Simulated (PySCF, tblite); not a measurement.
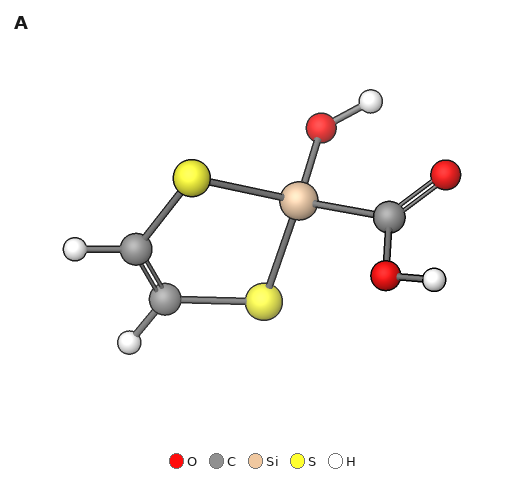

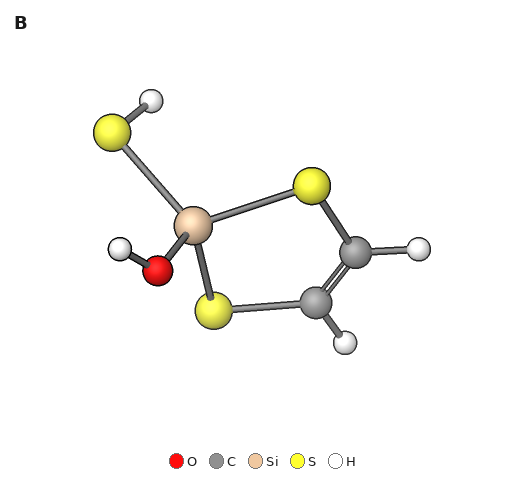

Two related species, optimised with GFN2-xTB; properties computed with PySCF 2.14.0. Both: charge 0, singlet.

Question. Identify both.

Answer. A is C3H4O3S2Si (O=C(O)[Si]1(O)SC=CS1), B is C2H4OS3Si (O[Si]1(S)SC=CS1).

Compare them. With ωB97X-D/def2-SVPD: dipole moment (D), HOMO–LUMO gap (eV), HOMO energy (Kohn–Sham orbital) (eV), lowest vertical singlet excitation (eV), mean static polarisability (bohr³). With PBE0/pcSseg-1: shielding of Si (ppm), Hirshfeld charge of Si (e), IAO charge of Si (e). With GFN2-xTB: mean Si–O length (Å), mean Si–S length (Å).

```tsv
quantity	A	B
dipole moment (D)	1.56	0.54
HOMO–LUMO gap (eV)	8.48	9.31
HOMO energy (Kohn–Sham orbital) (eV)	−8.19	−8.13
lowest vertical singlet excitation (eV)	4.37	4.73
mean static polarisability (bohr³)	104.6	107.2
shielding of Si (ppm)	342.1	308.5
Hirshfeld charge of Si (e)	0.37	0.35
IAO charge of Si (e)	1.03	0.99
mean Si–O length (Å)	1.617	1.612
mean Si–S length (Å)	2.145	2.150
```

Each is one conformer, and GFN2-xTB frequency runs at these geometries show minima.

The geometry is semi-empirical. Around Si such bond lengths and angles can be off by a tenth of an ångström or more and by several degrees, and values that hang on the shape move with them.

Wall times with 11 to 13 atoms in the input: PBE0/pcSseg-1 NMR shielding in PySCF (2 runs), 51 to 73 s each; TDDFT wB97X-D/def2-SVPD in PySCF (2 runs), 68 s to 2.1 min each. They ran on one thread of Arm Neoverse N1. The hosts were shared with other jobs.
